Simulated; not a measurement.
## Geometry relaxation, with input and output: BN (charge +1)

- system: BN (boron nitride), charge +1, multiplicity 2
- method: HF/cc-pVTZ, UHF

The geometry was optimised with HF/cc-pVTZ. Figures and captions count atoms from 1; the log counts them from 0 in places.

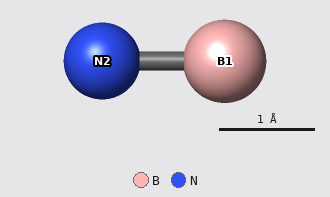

**Figure 1.** The structure as given in the input (ball-and-stick view, seen at a tilt; atoms are numbered from 1 in the order of the input).

**The input**
```yaml
crystal:
  periodic: [false, false, false]
  atoms:
    - {symbol: B, position_ang: [-0.000000, -0.000000, -0.010775]}
    - {symbol: "N", position_ang: [0.000000, 0.000000, 1.279205]}
basis:
  gaussian:
    orbitals: cc-pVTZ
total_charge: 1
magnetization:
  spin_polarized: true
  initial_magnetization: 1
hamiltonian:
  xc: hf
relax: {}
```

Command:
```bash
dft run job.yaml --threads 1 --pin off --max-ram 3480MiB --events-out events.jsonl --progress --plain --runs-dir runs
```

**What the program printed**
```
The last accepted step is kept in runs//last_step.txt (removed where the run ends without a failure and the disk answers)
Functional definition: HF
  name "HF"
  exchange = exact_x
  correlation = 0
472 factors; their error is unknown
mean field evaluation 1: about -2130.5021 eV, gradient 3.8e1 eV
mean field evaluation 2: about -2125.1255 eV, gradient 4.9e1 eV
mean field evaluation 4: about -2137.3508 eV, gradient 1.2e0 eV
mean field evaluation 8: about -2137.4311 eV, gradient 7.4e-1 eV
mean field evaluation 16: about -2139.3440 eV, gradient 2.2e-2 eV
mean field evaluation 32: about -2139.8802 eV, gradient 2.2e0 eV
mean field evaluation 64: about -2139.7769 eV, gradient 6.3e-1 eV
mean field evaluation 96: about -2137.5272 eV, gradient 2.3e0 eV
mean field evaluation 128: about -2139.1988 eV, gradient 1.8e0 eV
mean field evaluation 160: about -2128.5927 eV, gradient 1.6e1 eV
mean field evaluation 192: about -2137.4288 eV, gradient 2.7e-4 eV
mean field -2139.92302598 eV, -78.6407207129 hartree, gradient 2.1e-5 eV, S^2 1.758101; 5 other end points of the search recorded, 0 dependent functions left out
the calculation of the forces begins
reference -2139.92302598 eV, -78.6407207129 hartree; 6, 5 occupied and 54, 55 virtual orbitals, 472 factors
relax step   1: F+E_penalty+E_count = -2139.92302598 eV  Δ(F+E_penalty+E_count) = +0.000e0 eV  max|allowed force component| = 7.330e0 eV/Å  Δτ_max = 0.0000 Å  (387 SCF iters, accepted)
these checks for a lower state are left out or cut short: starts, cluster_reference, orbital_swaps, neighbouring_geometries, increment
472 factors; their error is unknown
mean field -2140.31016116 eV, -78.6549476683 hartree, gradient 2.1e-5 eV, S^2 1.760120; 1 other end points of the search recorded, 0 dependent functions left out
the calculation of the forces begins
reference -2140.31016116 eV, -78.6549476683 hartree; 6, 5 occupied and 54, 55 virtual orbitals, 472 factors
relax step   2: F+E_penalty+E_count = -2140.31016116 eV  Δ(F+E_penalty+E_count) = -3.871e-1 eV  max|allowed force component| = 1.913e0 eV/Å  Δτ_max = 0.0441 Å  (91 SCF iters, accepted)
these checks for a lower state are left out or cut short: starts, cluster_reference, orbital_swaps, neighbouring_geometries, increment
472 factors; their error is unknown
mean field evaluation 224: about -2140.3199 eV, gradient 1.4e0 eV
mean field -2140.35053512 eV, -78.6564313841 hartree, gradient 2.7e-5 eV, S^2 1.761211; 1 other end points of the search recorded, 0 dependent functions left out
the calculation of the forces begins
reference -2140.35053512 eV, -78.6564313841 hartree; 6, 5 occupied and 54, 55 virtual orbitals, 472 factors
relax step   3: F+E_penalty+E_count = -2140.35053512 eV  Δ(F+E_penalty+E_count) = -4.037e-2 eV  max|allowed force component| = 4.301e-1 eV/Å  Δτ_max = 0.0176 Å  (81 SCF iters, accepted)
these checks for a lower state are left out or cut short: starts, cluster_reference, orbital_swaps, neighbouring_geometries, increment
472 factors; their error is unknown
mean field -2140.35306817 eV, -78.6565244717 hartree, gradient 3.1e-5 eV, S^2 1.761647; 1 other end points of the search recorded, 0 dependent functions left out
the calculation of the forces begins
reference -2140.35306817 eV, -78.6565244717 hartree; 6, 5 occupied and 54, 55 virtual orbitals, 472 factors
relax step   4: F+E_penalty+E_count = -2140.35306817 eV  Δ(F+E_penalty+E_count) = -2.533e-3 eV  max|allowed force component| = 1.361e-2 eV/Å  Δτ_max = 0.0062 Å  (87 SCF iters, accepted)
these checks for a lower state are left out or cut short: starts, cluster_reference, orbital_swaps, neighbouring_geometries, increment
472 factors; their error is unknown
mean field evaluation 256: about -2140.3368 eV, gradient 1.7e-1 eV
mean field -2140.35307055 eV, -78.6565245591 hartree, gradient 3.3e-5 eV, S^2 1.761628; 1 other end points of the search recorded, 0 dependent functions left out
the calculation of the forces begins
reference -2140.35307055 eV, -78.6565245591 hartree; 6, 5 occupied and 54, 55 virtual orbitals, 472 factors
relax step   5: F+E_penalty+E_count = -2140.35307055 eV  Δ(F+E_penalty+E_count) = -2.381e-6 eV  max|allowed force component| = 4.607e-3 eV/Å  Δτ_max = 0.0003 Å  (89 SCF iters, accepted)
472 factors; their error is unknown
mean field evaluation 288: about -2121.5815 eV, gradient 5.4e1 eV
mean field evaluation 320: about -2139.2875 eV, gradient 2.6e-1 eV
mean field evaluation 352: about -2139.4962 eV, gradient 6.2e0 eV
mean field evaluation 384: about -2126.3086 eV, gradient 2.2e1 eV
mean field evaluation 416: about -2138.0497 eV, gradient 1.0e0 eV
mean field evaluation 448: about -2134.3760 eV, gradient 2.8e0 eV
mean field evaluation 480: about -2137.1037 eV, gradient 1.2e0 eV
```

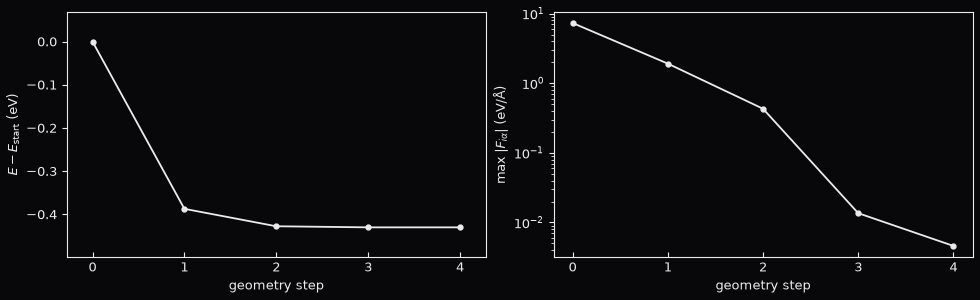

**Figure 2.** Progress of the relaxation, step by step (the first geometry is step 0 here and step 1 in the log).

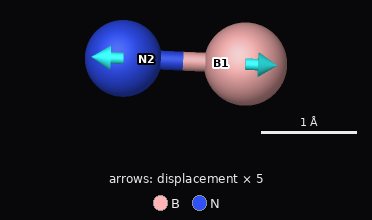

**Figure 3.** The starting structure with the displacements as teal arrows, magnified 5 times (ball-and-stick view, seen at a tilt). The two geometries are laid on each other by the best rigid fit. Over 4 geometry steps the energy falls by 0.430 eV. The largest force component goes from 7.3 to 0.0046 eV/Å. The largest moves after the best rigid fit, 0.068 Å, are those of B1 and N2. By element the largest moves are N 0.068 Å, B 0.068 Å. Among the contacts that change: B1–N2 1.290 → 1.425 Å. (Atoms are counted from 1 in the order of the input.)

```
mean field -2140.35307055 eV, -78.6565245591 hartree, gradient 3.3e-5 eV, S^2 1.761628; 5 other end points of the search recorded, 0 dependent functions left out
the calculation of the forces begins
reference -2140.35307055 eV, -78.6565245591 hartree; 6, 5 occupied and 54, 55 virtual orbitals, 472 factors
Total energy: -2140.35307055 eV, -78.6565245591 hartree
Atom 0 at     0.000000     0.000000    -0.078396 Å, force    -0.000000     0.000000    -0.004607 eV/Å
Atom 1 at    -0.000000    -0.000000     1.346826 Å, force     0.000000    -0.000000     0.004607 eV/Å
Dipole moment:     0.000000     0.000000    -0.775891 e Å
```

**Trajectory as extended XYZ (Å, eV, eV/Å), 5 frames, from step=1 to step=5**
```
2
Properties=species:S:1:pos:R:3:forces:R:3 step=1 energy=-2139.92303
B     0.0000    0.0000   -0.0108    0.0000   0.0000  -7.3304
N     0.0000    0.0000    1.2792    0.0000   0.0000   7.3304
2
Properties=species:S:1:pos:R:3:forces:R:3 step=2 energy=-2140.31016
B     0.0000    0.0000   -0.0548    0.0000   0.0000  -1.9133
N     0.0000    0.0000    1.3233    0.0000   0.0000   1.9133
2
Properties=species:S:1:pos:R:3:forces:R:3 step=3 energy=-2140.35054
B     0.0000    0.0000   -0.0725    0.0000   0.0000  -0.4301
N     0.0000    0.0000    1.3409    0.0000   0.0000   0.4301
2
Properties=species:S:1:pos:R:3:forces:R:3 step=4 energy=-2140.35307
B     0.0000    0.0000   -0.0787    0.0000   0.0000   0.0136
N     0.0000    0.0000    1.3471    0.0000   0.0000  -0.0136
2
Properties=species:S:1:pos:R:3:forces:R:3 step=5 energy=-2140.35307
B     0.0000    0.0000   -0.0784    0.0000   0.0000  -0.0046
N     0.0000    0.0000    1.3468    0.0000   0.0000   0.0046
```

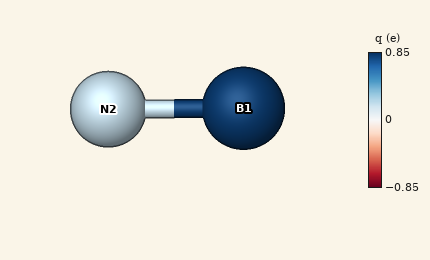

**Figure 4.** Mulliken charges, as the colour of each atom (ball-and-stick view, seen on its broad side; atoms are numbered from 1 in the order of the input). By element: B +0.81 and N +0.19 e.

**Key numbers**

- outcome: converged
- total energy: −78.656525 hartree
- basis functions: 60
- largest force: 0.005 eV/Å
- ⟨S²⟩: 1.762
- SCF solution under orbital rotations: stable
- hardware: 1 thread of Arm Neoverse V1, 24 GiB of memory available, shared host
- wall time: 3.9 s
- peak memory: 0.098 GiB

⟨S²⟩ is 1.76 against 0.75 for a pure state: the solution is spin-contaminated.
